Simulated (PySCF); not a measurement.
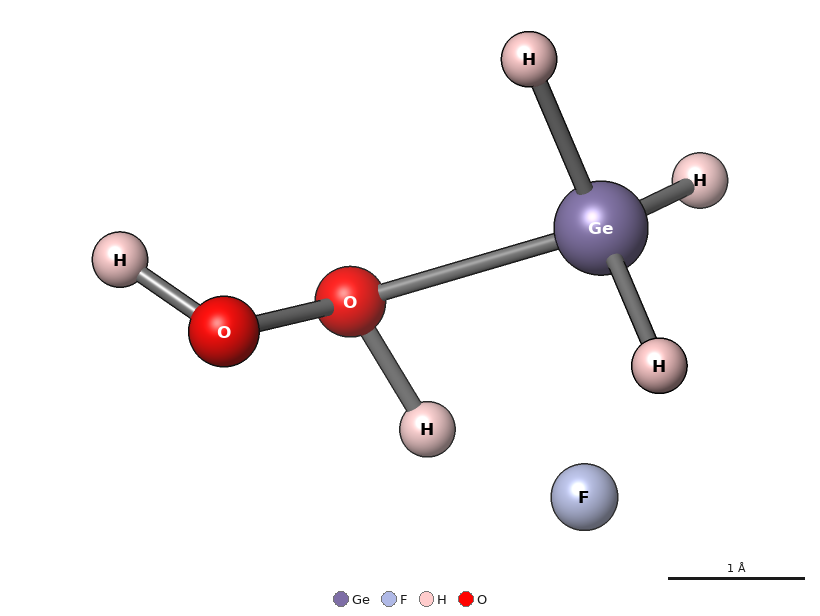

The picture comes from a calculation with PySCF.

A ball-and-stick model of a molecule. Every bond is drawn as one stick, whatever its order.

Geometry: start.

What is the molecular formula?

FGeH₅O₂, 9 atoms: 1 fluorine, 1 germanium, 5 hydrogen and 2 oxygen. Judged by distances it falls into 2 fragments: GeH5O2, F.

Count the bonded pairs by element.

3 Ge–H, 2 O–H, 1 Ge–O, 1 O–O. Sticks follow a distance rule.

Timing: a run of the PBE0-D4/def2-SVP calculation behind this (9 atoms in its input) took 1.7 min (wall time) on 4 threads of Arm Neoverse V1. The host was shared, so the time is rough.
